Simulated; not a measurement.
# Structure: 1T-CaCl₂ bilayer

1T-CaCl₂ bilayer; a = 4.094 Å in the plane. This is the relaxed structure, by r²SCAN with D4 dispersion.

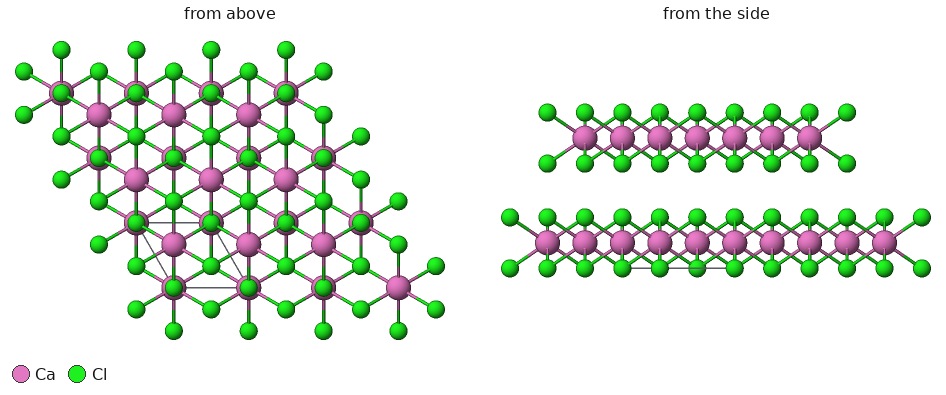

Two layers lie on one another. The gap between them, from the highest nuclei of one to the lowest of the next, measures 2.94 Å, and no bonds cross it. The closest atoms on its two sides are 3.77 Å apart. Around each Ca lie six Cl, at the corners of a distorted octahedron, 2.74–2.75 Å away. Seen from above, the upper and lower neighbours of Ca show at different places, turned by about 60°, which tells the octahedron from a prism.

Measured cost: 71 s on 4 threads of Intel Xeon Platinum 8488C (Sapphire Rapids), shared host (cell relaxation, r2SCAN-D4, CaCl2, 6 atoms, k-mesh 12×12×1, cutoff 500 eV).
